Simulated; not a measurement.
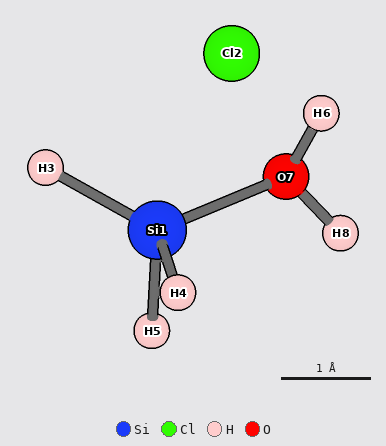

The input geometry (ball-and-stick view, seen at a tilt; atoms are numbered from 1 in the order of the input). Bond lengths as drawn: H–O 0.97 to 1.00 Å, H–Si 1.47 to 1.50 Å and O–Si 1.89 Å.

## Molecular dynamics, with input and output: SiH₅ClO (part 1 of 3)

- system: SiH₅ClO
- method: RKS B3LYP/def2-TZVP

It belongs to a series of runs on one base structure; here: dynamics from the highest image of the converged band. Figures and captions count atoms from 1; the log counts them from 0 in places.

Input file
```yaml
crystal:
  periodic: [false, false, false]
  atoms:
    - { symbol: Si, position_ang: [-0.415808, -0.262045, -0.578747] }
    - { symbol: Cl, position_ang: [2.029913, -0.400807, -0.563712] }
    - { symbol: H, position_ang: [-0.461029, -1.714967, -0.788131] }
    - { symbol: H, position_ang: [-0.267652, 0.649026, -1.725272] }
    - { symbol: H, position_ang: [-1.809018, 0.059756, -0.111407] }
    - { symbol: H, position_ang: [1.121384, 0.357097, 1.053025] }
    - { symbol: O, position_ang: [0.126145, 0.2852, 1.142207] }
    - { symbol: H, position_ang: [-0.323934, 1.026838, 1.571838] }
basis:
  gaussian: { orbitals: def2-TZVP }
hamiltonian:
  xc: b3lyp
md:
  timestep: 0.5
  n_steps: 200
  ensemble: nve
  temperature: 300.0
  initial_velocities: maxwell_boltzmann
  seed: 7284
```

Hardware: 4 threads of Arm Neoverse N1, 16 GiB of memory available, shared host.

Launched with:
```bash
dft run input.yaml --threads 4 --pin off --max-ram 5120MiB --backend cpu --events-out ev --progress --plain --runs-dir out
```

What the program printed
```
Engine: dft, aarch64-unknown-linux-gnu
Functional definition: B3LYP
  parameter a0 = 0.2
  parameter ax = 0.72
  parameter ac = 0.81
  exchange = (1 - a0 - ax)*slater_x + ax*b88_x + a0*exact_x
  correlation = (1 - ac)*vwn_rpa_c + ac*lyp_c
895 factors; their error is unknown
mean field evaluation 1: about -22528.1692 eV, gradient 4.7e1 eV
mean field evaluation 2: about -22524.1111 eV, gradient 6.9e1 eV
mean field evaluation 4: about -22531.7103 eV, gradient 2.8e0 eV
mean field evaluation 8: about -22531.7275 eV, gradient 2.3e-2 eV
mean field evaluation 16: about -22531.7829 eV, gradient 6.7e-5 eV
mean field -22531.78286964 eV, -828.0277478684 hartree, gradient 6.7e-5 eV, S^2 0.000000; 0 other end points of the search recorded, 0 dependent functions left out
the calculation of the forces begins
reference -22531.78311361 eV, -828.0277568341 hartree; 22, 22 occupied and 113, 113 virtual orbitals, 895 factors
md step     0: t =     0.00 fs  T =   300.0 K  F+E_penalty+E_count = -22531.78286964 eV  E_kin = 0.232668 eV  conserved = -22531.55020164 eV  (26 SCF iters)
these checks for a lower state are left out or cut short: starts, cluster_reference, orbital_swaps, neighbouring_geometries, increment
895 factors; their error is unknown
mean field -22531.77244551 eV, -828.0273647886 hartree, gradient 1.4e-5 eV, S^2 0.000000; 0 other end points of the search recorded, 0 dependent functions left out
the calculation of the forces begins
reference -22531.77268890 eV, -828.0273737328 hartree; 22, 22 occupied and 113, 113 virtual orbitals, 895 factors
md step     1: t =     0.50 fs  T =   286.6 K  F+E_penalty+E_count = -22531.77244551 eV  E_kin = 0.222267 eV  conserved = -22531.55017866 eV  (30 SCF iters)
[... from here on the SCF iterations and repeated set-up lines of each step are left out, up to the last step ...]
md step     2: t =     1.00 fs  T =   248.9 K  F+E_penalty+E_count = -22531.74286816 eV  E_kin = 0.193052 eV  conserved = -22531.54981592 eV  (32 SCF iters)
md step     3: t =     1.50 fs  T =   194.9 K  F+E_penalty+E_count = -22531.70037757 eV  E_kin = 0.151190 eV  conserved = -22531.54918788 eV  (33 SCF iters)
md step     4: t =     2.00 fs  T =   137.6 K  F+E_penalty+E_count = -22531.65519499 eV  E_kin = 0.106711 eV  conserved = -22531.54848438 eV  (32 SCF iters)
md step     5: t =     2.50 fs  T =    91.0 K  F+E_penalty+E_count = -22531.61853557 eV  E_kin = 0.070596 eV  conserved = -22531.54793942 eV  (32 SCF iters)
md step     6: t =     3.00 fs  T =    66.1 K  F+E_penalty+E_count = -22531.59901210 eV  E_kin = 0.051286 eV  conserved = -22531.54772653 eV  (32 SCF iters)
md step     7: t =     3.50 fs  T =    67.2 K  F+E_penalty+E_count = -22531.59999520 eV  E_kin = 0.052109 eV  conserved = -22531.54788571 eV  (32 SCF iters)
md step     8: t =     4.00 fs  T =    91.2 K  F+E_penalty+E_count = -22531.61901630 eV  E_kin = 0.070696 eV  conserved = -22531.54831983 eV  (32 SCF iters)
md step     9: t =     4.50 fs  T =   129.4 K  F+E_penalty+E_count = -22531.64924974 eV  E_kin = 0.100396 eV  conserved = -22531.54885419 eV  (32 SCF iters)
md step    10: t =     5.00 fs  T =   171.3 K  F+E_penalty+E_count = -22531.68218110 eV  E_kin = 0.132863 eV  conserved = -22531.54931782 eV  (32 SCF iters)
md step    11: t =     5.50 fs  T =   207.1 K  F+E_penalty+E_count = -22531.71023927 eV  E_kin = 0.160634 eV  conserved = -22531.54960483 eV  (32 SCF iters)
md step    12: t =     6.00 fs  T =   230.5 K  F+E_penalty+E_count = -22531.72846707 eV  E_kin = 0.178774 eV  conserved = -22531.54969288 eV  (32 SCF iters)
md step    13: t =     6.50 fs  T =   238.9 K  F+E_penalty+E_count = -22531.73493631 eV  E_kin = 0.185313 eV  conserved = -22531.54962337 eV  (32 SCF iters)
md step    14: t =     7.00 fs  T =   233.0 K  F+E_penalty+E_count = -22531.73018365 eV  E_kin = 0.180719 eV  conserved = -22531.54946510 eV  (32 SCF iters)
md step    15: t =     7.50 fs  T =   215.2 K  F+E_penalty+E_count = -22531.71621042 eV  E_kin = 0.166931 eV  conserved = -22531.54927983 eV  (32 SCF iters)
md step    16: t =     8.00 fs  T =   188.8 K  F+E_penalty+E_count = -22531.69556420 eV  E_kin = 0.146463 eV  conserved = -22531.54910167 eV  (27 SCF iters)
md step    17: t =     8.50 fs  T =   157.2 K  F+E_penalty+E_count = -22531.67082412 eV  E_kin = 0.121892 eV  conserved = -22531.54893256 eV  (32 SCF iters)
md step    18: t =     9.00 fs  T =   123.5 K  F+E_penalty+E_count = -22531.64456180 eV  E_kin = 0.095808 eV  conserved = -22531.54875386 eV  (32 SCF iters)
md step    19: t =     9.50 fs  T =    91.6 K  F+E_penalty+E_count = -22531.61959418 eV  E_kin = 0.071043 eV  conserved = -22531.54855137 eV  (33 SCF iters)
md step    20: t =    10.00 fs  T =    65.5 K  F+E_penalty+E_count = -22531.59914503 eV  E_kin = 0.050803 eV  conserved = -22531.54834242 eV  (32 SCF iters)
md step    21: t =    10.50 fs  T =    49.4 K  F+E_penalty+E_count = -22531.58652676 eV  E_kin = 0.038345 eV  conserved = -22531.54818192 eV  (31 SCF iters)
md step    22: t =    11.00 fs  T =    46.6 K  F+E_penalty+E_count = -22531.58427516 eV  E_kin = 0.036142 eV  conserved = -22531.54813351 eV  (32 SCF iters)
md step    23: t =    11.50 fs  T =    58.0 K  F+E_penalty+E_count = -22531.59318271 eV  E_kin = 0.044961 eV  conserved = -22531.54822210 eV  (32 SCF iters)
md step    24: t =    12.00 fs  T =    81.9 K  F+E_penalty+E_count = -22531.61192411 eV  E_kin = 0.063511 eV  conserved = -22531.54841263 eV  (32 SCF iters)
md step    25: t =    12.50 fs  T =   114.7 K  F+E_penalty+E_count = -22531.63757405 eV  E_kin = 0.088934 eV  conserved = -22531.54864050 eV  (33 SCF iters)
md step    26: t =    13.00 fs  T =   151.8 K  F+E_penalty+E_count = -22531.66658006 eV  E_kin = 0.117717 eV  conserved = -22531.54886345 eV  (33 SCF iters)
md step    27: t =    13.50 fs  T =   188.7 K  F+E_penalty+E_count = -22531.69544132 eV  E_kin = 0.146359 eV  conserved = -22531.54908261 eV  (33 SCF iters)
md step    28: t =    14.00 fs  T =   221.1 K  F+E_penalty+E_count = -22531.72077197 eV  E_kin = 0.171456 eV  conserved = -22531.54931551 eV  (32 SCF iters)
md step    29: t =    14.50 fs  T =   244.4 K  F+E_penalty+E_count = -22531.73911035 eV  E_kin = 0.189557 eV  conserved = -22531.54955314 eV  (32 SCF iters)
md step    30: t =    15.00 fs  T =   254.5 K  F+E_penalty+E_count = -22531.74708881 eV  E_kin = 0.197348 eV  conserved = -22531.54974078 eV  (32 SCF iters)
md step    31: t =    15.50 fs  T =   248.1 K  F+E_penalty+E_count = -22531.74224829 eV  E_kin = 0.192452 eV  conserved = -22531.54979632 eV  (32 SCF iters)
md step    32: t =    16.00 fs  T =   225.1 K  F+E_penalty+E_count = -22531.72422958 eV  E_kin = 0.174576 eV  conserved = -22531.54965336 eV  (33 SCF iters)
md step    33: t =    16.50 fs  T =   188.8 K  F+E_penalty+E_count = -22531.69570870 eV  E_kin = 0.146404 eV  conserved = -22531.54930510 eV  (27 SCF iters)
md step    34: t =    17.00 fs  T =   146.5 K  F+E_penalty+E_count = -22531.66243699 eV  E_kin = 0.113612 eV  conserved = -22531.54882491 eV  (32 SCF iters)
md step    35: t =    17.50 fs  T =   108.0 K  F+E_penalty+E_count = -22531.63208561 eV  E_kin = 0.083736 eV  conserved = -22531.54834989 eV  (32 SCF iters)
md step    36: t =    18.00 fs  T =    82.7 K  F+E_penalty+E_count = -22531.61215841 eV  E_kin = 0.064132 eV  conserved = -22531.54802659 eV  (32 SCF iters)
md step    37: t =    18.50 fs  T =    77.1 K  F+E_penalty+E_count = -22531.60777268 eV  E_kin = 0.059824 eV  conserved = -22531.54794819 eV  (32 SCF iters)
md step    38: t =    19.00 fs  T =    93.0 K  F+E_penalty+E_count = -22531.62021517 eV  E_kin = 0.072090 eV  conserved = -22531.54812505 eV  (32 SCF iters)
md step    39: t =    19.50 fs  T =   126.6 K  F+E_penalty+E_count = -22531.64672043 eV  E_kin = 0.098221 eV  conserved = -22531.54849931 eV  (31 SCF iters)
md step    40: t =    20.00 fs  T =   170.6 K  F+E_penalty+E_count = -22531.68130064 eV  E_kin = 0.132324 eV  conserved = -22531.54897644 eV  (33 SCF iters)
md step    41: t =    20.50 fs  T =   215.0 K  F+E_penalty+E_count = -22531.71620153 eV  E_kin = 0.166755 eV  conserved = -22531.54944639 eV  (32 SCF iters)
md step    42: t =    21.00 fs  T =   250.0 K  F+E_penalty+E_count = -22531.74365873 eV  E_kin = 0.193859 eV  conserved = -22531.54979968 eV  (32 SCF iters)
md step    43: t =    21.50 fs  T =   267.8 K  F+E_penalty+E_count = -22531.75767029 eV  E_kin = 0.207718 eV  conserved = -22531.54995224 eV  (32 SCF iters)
md step    44: t =    22.00 fs  T =   265.0 K  F+E_penalty+E_count = -22531.75537663 eV  E_kin = 0.205505 eV  conserved = -22531.54987139 eV  (31 SCF iters)
md step    45: t =    22.50 fs  T =   242.5 K  F+E_penalty+E_count = -22531.73763558 eV  E_kin = 0.188051 eV  conserved = -22531.54958447 eV  (30 SCF iters)
md step    46: t =    23.00 fs  T =   205.6 K  F+E_penalty+E_count = -22531.70863403 eV  E_kin = 0.159466 eV  conserved = -22531.54916828 eV  (31 SCF iters)
md step    47: t =    23.50 fs  T =   162.4 K  F+E_penalty+E_count = -22531.67469293 eV  E_kin = 0.125966 eV  conserved = -22531.54872646 eV  (31 SCF iters)
md step    48: t =    24.00 fs  T =   121.5 K  F+E_penalty+E_count = -22531.64262485 eV  E_kin = 0.094262 eV  conserved = -22531.54836250 eV  (31 SCF iters)
md step    49: t =    24.50 fs  T =    90.2 K  F+E_penalty+E_count = -22531.61808728 eV  E_kin = 0.069936 eV  conserved = -22531.54815125 eV  (32 SCF iters)
md step    50: t =    25.00 fs  T =    72.6 K  F+E_penalty+E_count = -22531.60438854 eV  E_kin = 0.056272 eV  conserved = -22531.54811631 eV  (32 SCF iters)
md step    51: t =    25.50 fs  T =    69.5 K  F+E_penalty+E_count = -22531.60209839 eV  E_kin = 0.053874 eV  conserved = -22531.54822484 eV  (28 SCF iters)
md step    52: t =    26.00 fs  T =    78.8 K  F+E_penalty+E_count = -22531.60954369 eV  E_kin = 0.061139 eV  conserved = -22531.54840447 eV  (31 SCF iters)
md step    53: t =    26.50 fs  T =    97.1 K  F+E_penalty+E_count = -22531.62392217 eV  E_kin = 0.075345 eV  conserved = -22531.54857713 eV  (32 SCF iters)
md step    54: t =    27.00 fs  T =   121.0 K  F+E_penalty+E_count = -22531.64250998 eV  E_kin = 0.093814 eV  conserved = -22531.54869598 eV  (32 SCF iters)
md step    55: t =    27.50 fs  T =   147.8 K  F+E_penalty+E_count = -22531.66339497 eV  E_kin = 0.114626 eV  conserved = -22531.54876909 eV  (32 SCF iters)
md step    56: t =    28.00 fs  T =   176.0 K  F+E_penalty+E_count = -22531.68537346 eV  E_kin = 0.136519 eV  conserved = -22531.54885491 eV  (32 SCF iters)
md step    57: t =    28.50 fs  T =   203.8 K  F+E_penalty+E_count = -22531.70709583 eV  E_kin = 0.158075 eV  conserved = -22531.54902057 eV  (32 SCF iters)
md step    58: t =    29.00 fs  T =   228.0 K  F+E_penalty+E_count = -22531.72609495 eV  E_kin = 0.176813 eV  conserved = -22531.54928219 eV  (32 SCF iters)
md step    59: t =    29.50 fs  T =   243.7 K  F+E_penalty+E_count = -22531.73858544 eV  E_kin = 0.189015 eV  conserved = -22531.54956999 eV  (31 SCF iters)
md step    60: t =    30.00 fs  T =   246.0 K  F+E_penalty+E_count = -22531.74053230 eV  E_kin = 0.190780 eV  conserved = -22531.54975232 eV  (32 SCF iters)
md step    61: t =    30.50 fs  T =   232.0 K  F+E_penalty+E_count = -22531.72961871 eV  E_kin = 0.179913 eV  conserved = -22531.54970607 eV  (33 SCF iters)
md step    62: t =    31.00 fs  T =   203.3 K  F+E_penalty+E_count = -22531.70705494 eV  E_kin = 0.157664 eV  conserved = -22531.54939062 eV  (31 SCF iters)
md step    63: t =    31.50 fs  T =   166.7 K  F+E_penalty+E_count = -22531.67813064 eV  E_kin = 0.129248 eV  conserved = -22531.54888264 eV  (32 SCF iters)
md step    64: t =    32.00 fs  T =   132.3 K  F+E_penalty+E_count = -22531.65098568 eV  E_kin = 0.102629 eV  conserved = -22531.54835690 eV  (32 SCF iters)
md step    65: t =    32.50 fs  T =   110.8 K  F+E_penalty+E_count = -22531.63391647 eV  E_kin = 0.085902 eV  conserved = -22531.54801434 eV  (32 SCF iters)
md step    66: t =    33.00 fs  T =   108.7 K  F+E_penalty+E_count = -22531.63231910 eV  E_kin = 0.084333 eV  conserved = -22531.54798648 eV  (32 SCF iters)
md step    67: t =    33.50 fs  T =   126.9 K  F+E_penalty+E_count = -22531.64668795 eV  E_kin = 0.098416 eV  conserved = -22531.54827212 eV  (32 SCF iters)
md step    68: t =    34.00 fs  T =   159.7 K  F+E_penalty+E_count = -22531.67261006 eV  E_kin = 0.123864 eV  conserved = -22531.54874558 eV  (32 SCF iters)
md step    69: t =    34.50 fs  T =   197.8 K  F+E_penalty+E_count = -22531.70264166 eV  E_kin = 0.153414 eV  conserved = -22531.54922768 eV  (28 SCF iters)
md step    70: t =    35.00 fs  T =   231.4 K  F+E_penalty+E_count = -22531.72904484 eV  E_kin = 0.179480 eV  conserved = -22531.54956530 eV  (31 SCF iters)
md step    71: t =    35.50 fs  T =   253.4 K  F+E_penalty+E_count = -22531.74618817 eV  E_kin = 0.196509 eV  conserved = -22531.54967928 eV  (31 SCF iters)
md step    72: t =    36.00 fs  T =   260.8 K  F+E_penalty+E_count = -22531.75184611 eV  E_kin = 0.202271 eV  conserved = -22531.54957517 eV  (31 SCF iters)
md step    73: t =    36.50 fs  T =   255.1 K  F+E_penalty+E_count = -22531.74718196 eV  E_kin = 0.197852 eV  conserved = -22531.54933036 eV  (31 SCF iters)
md step    74: t =    37.00 fs  T =   240.5 K  F+E_penalty+E_count = -22531.73559933 eV  E_kin = 0.186539 eV  conserved = -22531.54905988 eV  (31 SCF iters)
md step    75: t =    37.50 fs  T =   221.9 K  F+E_penalty+E_count = -22531.72099037 eV  E_kin = 0.172125 eV  conserved = -22531.54886524 eV  (32 SCF iters)
md step    76: t =    38.00 fs  T =   203.0 K  F+E_penalty+E_count = -22531.70618617 eV  E_kin = 0.157403 eV  conserved = -22531.54878322 eV  (32 SCF iters)
md step    77: t =    38.50 fs  T =   185.2 K  F+E_penalty+E_count = -22531.69237046 eV  E_kin = 0.143596 eV  conserved = -22531.54877485 eV  (31 SCF iters)
md step    78: t =    39.00 fs  T =   168.7 K  F+E_penalty+E_count = -22531.67963099 eV  E_kin = 0.130867 eV  conserved = -22531.54876375 eV  (31 SCF iters)
md step    79: t =    39.50 fs  T =   153.9 K  F+E_penalty+E_count = -22531.66808578 eV  E_kin = 0.119392 eV  conserved = -22531.54869354 eV  (31 SCF iters)
md step    80: t =    40.00 fs  T =   142.1 K  F+E_penalty+E_count = -22531.65874005 eV  E_kin = 0.110181 eV  conserved = -22531.54855946 eV  (32 SCF iters)
md step    81: t =    40.50 fs  T =   135.6 K  F+E_penalty+E_count = -22531.65357780 eV  E_kin = 0.105175 eV  conserved = -22531.54840307 eV  (31 SCF iters)
md step    82: t =    41.00 fs  T =   137.5 K  F+E_penalty+E_count = -22531.65494125 eV  E_kin = 0.106655 eV  conserved = -22531.54828634 eV  (32 SCF iters)
md step    83: t =    41.50 fs  T =   150.0 K  F+E_penalty+E_count = -22531.66457810 eV  E_kin = 0.116312 eV  conserved = -22531.54826576 eV  (32 SCF iters)
md step    84: t =    42.00 fs  T =   173.3 K  F+E_penalty+E_count = -22531.68275810 eV  E_kin = 0.134382 eV  conserved = -22531.54837654 eV  (32 SCF iters)
md step    85: t =    42.50 fs  T =   205.2 K  F+E_penalty+E_count = -22531.70773173 eV  E_kin = 0.159109 eV  conserved = -22531.54862274 eV  (32 SCF iters)
md step    86: t =    43.00 fs  T =   240.8 K  F+E_penalty+E_count = -22531.73569084 eV  E_kin = 0.186719 eV  conserved = -22531.54897200 eV  (32 SCF iters)
md step    87: t =    43.50 fs  T =   273.3 K  F+E_penalty+E_count = -22531.76131809 eV  E_kin = 0.211965 eV  conserved = -22531.54935316 eV  (28 SCF iters)
md step    88: t =    44.00 fs  T =   295.6 K  F+E_penalty+E_count = -22531.77894419 eV  E_kin = 0.229282 eV  conserved = -22531.54966257 eV  (31 SCF iters)
md step    89: t =    44.50 fs  T =   302.2 K  F+E_penalty+E_count = -22531.78417896 eV  E_kin = 0.234391 eV  conserved = -22531.54978793 eV  (33 SCF iters)
md step    90: t =    45.00 fs  T =   291.4 K  F+E_penalty+E_count = -22531.77561384 eV  E_kin = 0.225961 eV  conserved = -22531.54965254 eV  (33 SCF iters)
md step    91: t =    45.50 fs  T =   266.4 K  F+E_penalty+E_count = -22531.75590575 eV  E_kin = 0.206639 eV  conserved = -22531.54926679 eV  (32 SCF iters)
md step    92: t =    46.00 fs  T =   235.6 K  F+E_penalty+E_count = -22531.73150129 eV  E_kin = 0.182752 eV  conserved = -22531.54874947 eV  (32 SCF iters)
md step    93: t =    46.50 fs  T =   209.4 K  F+E_penalty+E_count = -22531.71072731 eV  E_kin = 0.162436 eV  conserved = -22531.54829158 eV  (31 SCF iters)
md step    94: t =    47.00 fs  T =   197.0 K  F+E_penalty+E_count = -22531.70085125 eV  E_kin = 0.152784 eV  conserved = -22531.54806737 eV  (32 SCF iters)
md step    95: t =    47.50 fs  T =   202.8 K  F+E_penalty+E_count = -22531.70545046 eV  E_kin = 0.157304 eV  conserved = -22531.54814599 eV  (32 SCF iters)
md step    96: t =    48.00 fs  T =   225.5 K  F+E_penalty+E_count = -22531.72338134 eV  E_kin = 0.174919 eV  conserved = -22531.54846283 eV  (32 SCF iters)
md step    97: t =    48.50 fs  T =   259.0 K  F+E_penalty+E_count = -22531.74975994 eV  E_kin = 0.200896 eV  conserved = -22531.54886431 eV  (31 SCF iters)
md step    98: t =    49.00 fs  T =   295.4 K  F+E_penalty+E_count = -22531.77827802 eV  E_kin = 0.229085 eV  conserved = -22531.54919329 eV  (32 SCF iters)
md step    99: t =    49.50 fs  T =   327.8 K  F+E_penalty+E_count = -22531.80359253 eV  E_kin = 0.254233 eV  conserved = -22531.54935939 eV  (32 SCF iters)
md step   100: t =    50.00 fs  T =   352.5 K  F+E_penalty+E_count = -22531.82273755 eV  E_kin = 0.273377 eV  conserved = -22531.54936083 eV  (31 SCF iters)
md step   101: t =    50.50 fs  T =   368.7 K  F+E_penalty+E_count = -22531.83522147 eV  E_kin = 0.285963 eV  conserved = -22531.54925870 eV  (31 SCF iters)
md step   102: t =    51.00 fs  T =   377.8 K  F+E_penalty+E_count = -22531.84216666 eV  E_kin = 0.293035 eV  conserved = -22531.54913188 eV  (30 SCF iters)
md step   103: t =    51.50 fs  T =   381.8 K  F+E_penalty+E_count = -22531.84515939 eV  E_kin = 0.296121 eV  conserved = -22531.54903819 eV  (31 SCF iters)
md step   104: t =    52.00 fs  T =   382.2 K  F+E_penalty+E_count = -22531.84540223 eV  E_kin = 0.296409 eV  conserved = -22531.54899368 eV  (31 SCF iters)
md step   105: t =    52.50 fs  T =   379.7 K  F+E_penalty+E_count = -22531.84348353 eV  E_kin = 0.294509 eV  conserved = -22531.54897421 eV  (28 SCF iters)
md step   106: t =    53.00 fs  T =   375.0 K  F+E_penalty+E_count = -22531.83975356 eV  E_kin = 0.290820 eV  conserved = -22531.54893317 eV  (31 SCF iters)
md step   107: t =    53.50 fs  T =   369.0 K  F+E_penalty+E_count = -22531.83502033 eV  E_kin = 0.286187 eV  conserved = -22531.54883353 eV  (31 SCF iters)
```

Time and hardware: the B3LYP/def2-TZVP dynamics run behind this (8 atoms in its input) took 6.8 min of wall time on 4 threads of Arm Neoverse N1. The machine was shared with other jobs. The program was a development build.
